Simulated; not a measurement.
**Be3CO: response at fixed volumes**

This session takes Be3CO and sets out to find the volume at zero pressure and see how it responds at chosen volumes.

Computed with an electronic-structure code (DFT PBEsol, scalar-relativistic, plane waves, PAW, unless a step's input says otherwise).

**1. The system as given**

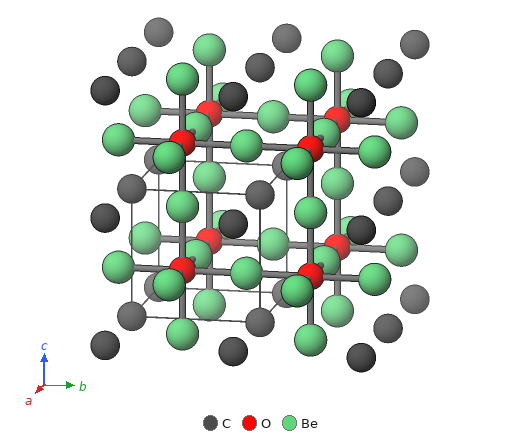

Start, viewed slightly off an axis; carbon dark grey, oxygen red, beryllium green. 2×2×2 cells are drawn. Atoms on the faces are drawn again on the opposite ones.

As a file:

```xyz
5
Lattice="3.7000 0.0000 0.0000 0.0000 3.7000 0.0000 0.0000 0.0000 3.7000" Properties=species:S:1:pos:R:3 pbc="T T T"
C     0.0000    0.0000    0.0000
O     1.8500    1.8500    1.8500
Be    1.8500    1.8500    0.0000
Be    1.8500    0.0000    1.8500
Be    0.0000    1.8500    1.8500
```

The cell was made up by rule, so the compound may not exist in this form.

This is a trial structure, the antiperovskite prototype, and another one may lie lower.

**2. Seeking zero pressure, try 1**

Contents of input.yaml:

```yaml
crystal:
  lattice:
    - [3.7, 0.0, 0.0]
    - [0.0, 3.7, 0.0]
    - [0.0, 0.0, 3.7]
  atoms:
    - { symbol: C, position: [0.0, 0.0, 0.0] }
    - { symbol: O, position: [0.5, 0.5, 0.5] }
    - { symbol: Be, position: [0.5, 0.5, 0.0] }
    - { symbol: Be, position: [0.5, 0.0, 0.5] }
    - { symbol: Be, position: [0.0, 0.5, 0.5] }
basis:
  ecutwfc: 420
kpoints:
  mp_grid: { grid: [6, 6, 6] }
hamiltonian:
  xc: pbesol
scf:
  occupations: { method: gaussian, width: 0.05 }
output:
  forces: true
  stress: true
  eigenvalues: true
```

The run is started by

```console
$ dft run input.yaml --threads 1 --pin off --max-ram 1228MiB --backend cpu --events-out ev --progress --plain --runs-dir out
```

Output, cut to the lines that bear on the results:

```text
[...]
SCF converged after 6 iterations
Free energy (F): -1074.645801 eV
[...]
E sigma→0 (E₀):  -1074.645661 eV
Entropy (-TS):   -0.000281 eV (-0.056 meV/atom)
Fermi energy:    6.902152 eV
[...]
--- Forces (eV/Å), atoms counted from 1 ---
  atom   1  C     -0.00000000     0.00000000     0.00000000
  atom   2  O      0.00000000     0.00000000    -0.00000000
  atom   3  Be    -0.00000000     0.00000000    -0.00000000
  atom   4  Be     0.00000000    -0.00000000     0.00000000
  atom   5  Be     0.00000000     0.00000000     0.00000000
[...]
--- Stress (GPa, compression-positive) ---
      -35.167797       0.000000       0.000000
        0.000000     -35.167797       0.000000
        0.000000       0.000000     -35.167797
  P = ⅓ Tr σ = -35.1678 GPa (-351.678 kbar)
--- Band table (eV; the first three rows and the last of 20) ---
  k-point 0: bands = ["-15.4323", "-3.5624", "-2.0696", "-2.0696", "-2.0696", "5.7983", "5.7983", "5.7983", "6.9299", "8.4554", "8.4554", "12.8018", "12.8018"]
[...]
```

It took 2.3 s on 1 thread of Arm Neoverse N1, shared host; peak memory 0.28 GiB.

**3. Coarse point 2 of the search for the rest volume**

input.yaml: that of step 2 with these lines changed.

```diff
@@ -2,5 +2,5 @@
   lattice:
-    - [3.7, 0.0, 0.0]
-    - [0.0, 3.7, 0.0]
-    - [0.0, 0.0, 3.7]
+    - [3.4347757369, 0.0, 0.0]
+    - [0.0, 3.4347757369, 0.0]
+    - [0.0, 0.0, 3.4347757369]
   atoms:
```

The run is started by

```console
$ dft run input.yaml --threads 1 --pin off --max-ram 1228MiB --backend cpu --events-out ev --progress --plain --runs-dir out
```

Output, cut to the lines that bear on the results:

```text
[...]
SCF converged after 6 iterations
Free energy (F): -1076.596372 eV
[...]
E sigma→0 (E₀):  -1076.596372 eV
Fermi energy:    9.666512 eV
[...]
--- Forces (eV/Å), atoms counted from 1 ---
  atom   1  C     -0.00000000    -0.00000000    -0.00000000
  atom   2  O      0.00000000    -0.00000000     0.00000000
  atom   3  Be    -0.00000000     0.00000000    -0.00000000
  atom   4  Be     0.00000000    -0.00000000     0.00000000
  atom   5  Be     0.00000000     0.00000000     0.00000000
[...]
--- Stress (GPa, compression-positive) ---
      -23.321363       0.000000       0.000000
        0.000000     -23.321363       0.000000
        0.000000       0.000000     -23.321363
  P = ⅓ Tr σ = -23.3214 GPa (-233.214 kbar)
--- Band table (eV; the first three rows and the last of 20) ---
  k-point 0: bands = ["-14.5621", "-2.1421", "-1.2178", "-1.2178", "-1.2178", "7.9172", "7.9172", "7.9172", "11.2929", "11.3351", "11.3351", "16.1180"]
[...]
```

It took 1.8 s on 1 thread of Arm Neoverse N1, shared host; peak memory 0.27 GiB.

**4. Seeking zero pressure, try 3**

input.yaml: that of step 3 with these lines changed.

```diff
@@ -2,5 +2,5 @@
   lattice:
-    - [3.4347757369, 0.0, 0.0]
-    - [0.0, 3.4347757369, 0.0]
-    - [0.0, 0.0, 3.4347757369]
+    - [3.2348026229, 0.0, 0.0]
+    - [0.0, 3.2348026229, 0.0]
+    - [0.0, 0.0, 3.2348026229]
   atoms:
```

The run is started by

```console
$ dft run input.yaml --threads 1 --pin off --max-ram 1228MiB --backend cpu --events-out ev --progress --plain --runs-dir out
```

Output, cut to the lines that bear on the results:

```text
[...]
SCF converged after 7 iterations
Free energy (F): -1077.111207 eV
[...]
E sigma→0 (E₀):  -1077.111207 eV
Fermi energy:    12.093691 eV
[...]
--- Forces (eV/Å), atoms counted from 1 ---
  atom   1  C     -0.00000000     0.00000000     0.00000000
  atom   2  O      0.00000000    -0.00000000     0.00000000
  atom   3  Be    -0.00000000    -0.00000000     0.00000000
  atom   4  Be    -0.00000000    -0.00000000    -0.00000000
  atom   5  Be     0.00000000     0.00000000    -0.00000000
[...]
--- Stress (GPa, compression-positive) ---
        2.585331       0.000000       0.000000
        0.000000       2.585331       0.000000
        0.000000       0.000000       2.585331
  P = ⅓ Tr σ = 2.5853 GPa (25.853 kbar)
--- Band table (eV; the first three rows and the last of 20) ---
  k-point 0: bands = ["-13.6288", "-0.7600", "-0.3197", "-0.3197", "-0.3197", "9.9271", "9.9271", "9.9271", "13.9626", "13.9626", "15.5975", "19.1883"]
[...]
```

Run time: 1.9 s. Hardware: 1 thread of Arm Neoverse N1, shared host; peak memory 0.27 GiB.

**5. Seeking zero pressure, try 4**

input.yaml: that of step 4 with these lines changed.

```diff
@@ -2,5 +2,5 @@
   lattice:
-    - [3.2348026229, 0.0, 0.0]
-    - [0.0, 3.2348026229, 0.0]
-    - [0.0, 0.0, 3.2348026229]
+    - [3.2484855081, 0.0, 0.0]
+    - [0.0, 3.2484855081, 0.0]
+    - [0.0, 0.0, 3.2484855081]
   atoms:
```

The run is started by

```console
$ dft run input.yaml --threads 1 --pin off --max-ram 1228MiB --backend cpu --events-out ev --progress --plain --runs-dir out
```

Output, cut to the lines that bear on the results:

```text
[...]
SCF converged after 7 iterations
Free energy (F): -1077.114499 eV
[...]
E sigma→0 (E₀):  -1077.114499 eV
Fermi energy:    11.911213 eV
[...]
--- Forces (eV/Å), atoms counted from 1 ---
  atom   1  C     -0.00000000     0.00000000    -0.00000000
  atom   2  O      0.00000000     0.00000000    -0.00000000
  atom   3  Be     0.00000000     0.00000000     0.00000000
  atom   4  Be    -0.00000000    -0.00000000    -0.00000000
  atom   5  Be     0.00000000     0.00000000     0.00000000
[...]
--- Stress (GPa, compression-positive) ---
        0.084690       0.000000       0.000000
        0.000000       0.084690       0.000000
        0.000000       0.000000       0.084690
  P = ⅓ Tr σ = 0.0847 GPa (0.847 kbar)
--- Band table (eV; the first three rows and the last of 20) ---
  k-point 0: bands = ["-13.7023", "-0.8657", "-0.3896", "-0.3896", "-0.3896", "9.7758", "9.7758", "9.7758", "13.7679", "13.7679", "15.2691", "18.9598"]
[...]
```

Run time: 1.8 s. Hardware: 1 thread of Arm Neoverse N1, shared host; peak memory 0.27 GiB.

Symmetry fixes shape and atoms, so only the volume is sought, on a coarse mesh:

| try | volume (Å³/atom) | pressure (GPa) |
| --- | --- | --- |
| 1 | 10.131 | -35.17 |
| 2 | 8.104 | -23.32 |
| 3 | 6.770 | 2.59 |
| 4 | 6.856 | 0.08 |

**6. Single point at 0.936 V0**

Contents of input.yaml:

```yaml
crystal:
  lattice:
    - [3.1777, 0.0, 0.0]
    - [0.0, 3.1777, 0.0]
    - [0.0, 0.0, 3.1777]
  atoms:
    - { symbol: C, position: [0.0, 0.0, 0.0] }
    - { symbol: O, position: [0.5, 0.5, 0.5] }
    - { symbol: Be, position: [0.5, 0.5, 0.0] }
    - { symbol: Be, position: [0.5, 0.0, 0.5] }
    - { symbol: Be, position: [0.0, 0.5, 0.5] }
basis:
  ecutwfc: 420
kpoints:
  mp_grid: { grid: [8, 8, 8] }
hamiltonian:
  xc: pbesol
scf:
  occupations: { method: gaussian, width: 0.02 }
output:
  forces: true
  stress: true
  eigenvalues: true
```

The run is started by

```console
$ dft run input.yaml --threads 1 --pin off --max-ram 1228MiB --backend cpu --events-out ev --progress --plain --runs-dir out
```

Output, cut to the lines that bear on the results:

```text
Warning: RAYON_NUM_THREADS=1 ignored (pool sized by the plan → 1); use --threads N
[...]
Pseudopotentials: kind: paw
Pseudopotential: C, paw, valence charge 4, recommended cutoff 420 eV (normal), C.paw
Pseudopotential: O, paw, valence charge 6, recommended cutoff 420 eV (normal), O.paw
Pseudopotential: Be, paw, valence charge 2, recommended cutoff 420 eV (normal), Be.paw
Functional definition: PBEsol
[...]
Crystal: 5 atoms, lattice volume = 32.088 Å³
Basis set: ecut = 420 eV, 619 PW (Γ), exchange–correlation on 48×48×48 points (8 copies of the dense FFT grid, shifted against one another)
Bands: 13, of which v1, the nominal top of the filled ones, is band 8 counted from 1 (7 counted from 0)
Symmetry: 48 space group operations
Space group: Pm-3m (ITA 221), of the structure as read, at distance tolerance 3.2e-5 Å
k-points: 35 of 512
[...]
SCF iter   7: F=-1077.027804 eV  HF=-1077.027804 eV  |F-HF|=1.27e-11  |Δ(HF+E_count)|=   4.62e-8  Δρ=1.49e-6  dr2=2.46e-10  ethr=6.25e-10  ⟨swp⟩=2.5  Hψ=1396  notcnv=0
[...]
SCF converged after 7 iterations
Free energy (F): -1077.027804 eV
[...]
E sigma→0 (E₀):  -1077.027804 eV
Fermi energy:    12.881891 eV
[...]
--- Forces (eV/Å), atoms counted from 1 ---
  atom   1  C     -0.00000000     0.00000000     0.00000000
  atom   2  O      0.00000000     0.00000000     0.00000000
  atom   3  Be     0.00000000    -0.00000000     0.00000000
  atom   4  Be    -0.00000000    -0.00000000     0.00000000
  atom   5  Be     0.00000000     0.00000000     0.00000000
[...]
--- Stress (GPa, compression-positive) ---
       14.562050      -0.000000       0.000000
       -0.000000      14.562050      -0.000000
        0.000000       0.000000      14.562050
  P = ⅓ Tr σ = 14.5621 GPa (145.621 kbar)
--- Band table (eV; the first three rows and the last of 35) ---
  k-point 0: bands = ["-13.3032", "-0.3009", "-0.0106", "-0.0106", "-0.0106", "10.5806", "10.5806", "10.5806", "14.8011", "14.8011", "17.0258", "20.1752"]
[...]
```

Wall time 2.5 s (1 thread of Arm Neoverse N1, shared host); peak memory 0.28 GiB.

(Continued in part 2 of 2.)
